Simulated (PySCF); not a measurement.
## Frequency calculation of SiNH$_{4}$F

- system: SiNH$_{4}$F
- method: RKS PBE0-D4/def2-TZVP, density fitting (PySCF 2.14.0)

The geometry comes from this level: PBE0-D4/def2-TZVP.

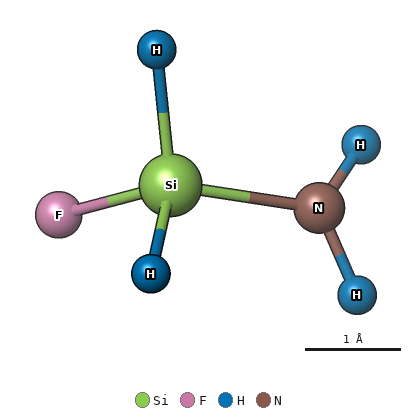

Fig. 1: The input geometry (ball-and-stick view, seen at a tilt). Bond lengths as drawn: F–Si 1.60 Å, H–N 1.01 Å, H–Si 1.48 Å and N–Si 1.70 Å.

The input
```python
import json, numpy as np
from pyscf import gto, scf, dft, mp, cc
EV, BOHR = 27.211386245988, 0.529177210903
mol = gto.M(atom="""
Si 0.083628 -0.646884 0.322183
F 0.165031 -0.479625 -1.271710
H 0.483558 -2.043292 0.602004
H 1.003929 0.367390 0.881309
N -1.457359 -0.390351 0.981240
H -2.182822 -1.085515 0.925600
H -1.833693 0.533793 1.111466
""", basis="def2-tzvp", charge=0, spin=0, max_memory=8670, verbose=0)
def mean_field(mol, dm=None):
    mf = dft.RKS(mol, xc="pbe0").density_fit()
    mf.conv_tol = 1e-9; mf.grids.level = 4
    mf.kernel(dm0=dm)
    if not mf.converged: mf = mf.newton().run(mf.mo_coeff, mf.mo_occ)
    assert mf.converged
    return mf
def d4(mol):
    from pyscf.dispersion.dftd4 import DFTD4Dispersion
    real = gto.M(atom=[(mol.atom_pure_symbol(i), mol.atom_coord(i)) for i in range(7)], unit='B', charge=mol.charge, spin=None, basis='def2-svp', verbose=0)
    r = DFTD4Dispersion(real, xc="pbe0", atm=True).get_dispersion(grad=True); return r["energy"], r["gradient"]
def energy_and_gradient(mol, dm=None):
    mf = mean_field(mol, dm); e, g = d4(mol)
    return mf, (mf.e_tot + e) * EV, (mf.nuc_grad_method().kernel()[:7] + g) * EV / BOHR
out = {}
from pyscf.hessian import thermo
mf = mean_field(mol); n = mol.natm; h = mf.Hessian().kernel(); x0 = mol.atom_coords()
for i in range(n):
    for a in range(3):
        g = []
        for s in (1, -1):
            x = x0.copy(); x[i, a] += s * 0.005; g.append(d4(mol.set_geom_(x, unit='B', inplace=False))[1])
        h[i, :, a, :] += (g[0] - g[1]) / 0.01
for i in range(n): h[i, i] -= h[i].sum(0)  # translational sum rule: the analytic Hessian lacks the grid's response
w = thermo.harmonic_analysis(mol, h, imaginary_freq=False)['freq_wavenumber']; r = w[w > 0] * 1.239842e-4; T = [298.15, 498.15, 698.15, 898.15]
print("Vibrations: " + " ".join(f"{a:.2f}" for a in w) + f" cm⁻¹, zero-point energy {r.sum() / 2:.6f} eV")
A = [r.sum() / 2 + 8.617333e-5 * t * np.log(1 - np.exp(-r / 8.617333e-5 / t)).sum() for t in T]
out.update(energy=(mf.e_tot + d4(mol)[0]) * EV, converged=True, hessian=(h.transpose(0, 2, 1, 3).reshape(3 * n, -1) * EV / BOHR**2).round(5).tolist(), temperatures=T, free_energy=A)
out['s2'] = mf.spin_square()[0]; out['nelec'] = mol.nelec
print(f"Total energy {out['energy']:.6f} eV, <S^2> {out['s2']:.4f}")
json.dump(out, open("out.json", "w"), default=float)
```

Run on 4 threads of Arm Neoverse V2, 23 GiB of memory available, shared host.

Launched with:
```bash
OMP_NUM_THREADS=4 python run.py
```

Output
```
Vibrations: 266.17 294.58 380.11 560.91 800.62 828.60 898.83 903.94 940.47 962.63 1585.27 2255.52 2261.27 3616.41 3710.88 cm⁻¹, zero-point energy 1.256344 eV
Total energy -12146.752812 eV, <S^2> 0.0000
```

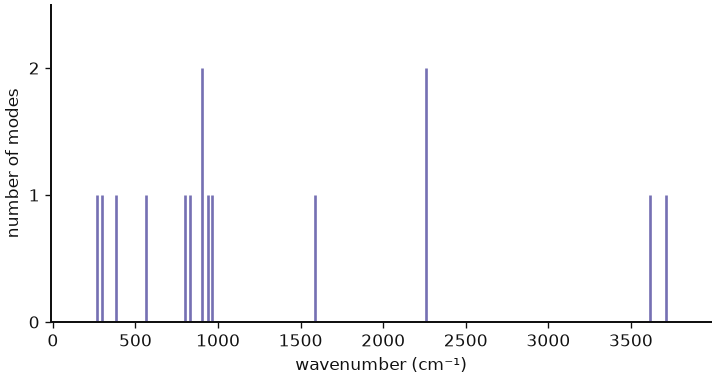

Fig. 2: Harmonic vibrational wavenumbers from the force constants; neighbouring modes closer than 16 cm⁻¹ are counted in one stick. 15 modes from 266 to 3711 cm⁻¹, none imaginary.

Key numbers

- outcome: converged
- total energy: −12146.7528 eV
- wall time: 78 s (CPU time 4.8 min)
- peak memory: 1.6 GiB
